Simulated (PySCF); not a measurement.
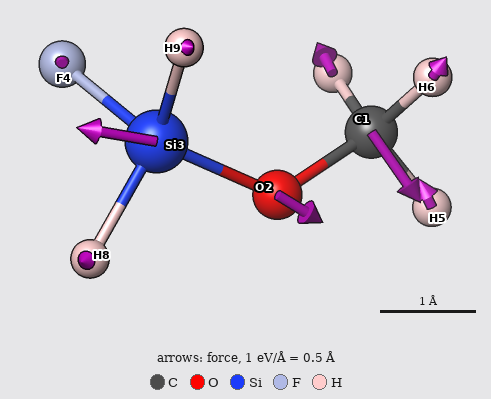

Starting geometry of CH$_{5}$FOSi with the computed forces as purple arrows. Style: ball-and-stick. Shown at a tilt.

The start comes from GFN2-xTB. Its atoms were then displaced at random by about 0.01 Å.

Theory: PySCF 2.14.0, density-fitted response routines, PBE0-D3(BJ)/def2-SVP geometry optimisation, gas phase. 

What follows when this structure is relaxed?

It isn't relaxed: the largest force vector, on the C atom, is 1.84 eV/Å. The final displacements have little in common with the starting forces (cosine between the two patterns 0.13). An H atom moves most after the best rigid fit: 0.27 Å. By element the largest moves are H 0.27 Å, O 0.22 Å, F 0.10 Å, Si 0.05 Å, C 0.02 Å. Some distances before and after: O–Si 1.592 → 1.643 Å, C–H 1.075 → 1.103 Å, C–H 1.123 → 1.100 Å, C–O 1.385 → 1.403 Å. Among the angles between lasting bonds that change: O–Si–H 102.0° → 107.0°, C–O–Si 130.7° → 125.9°, O–Si–H 115.3° → 110.7°. Among other motions, groups turn about C–O by about 25°. Over 11 geometry steps the energy falls by 0.141 eV. The run took 25 s on 1 thread of Arm Neoverse V2, on a shared host.
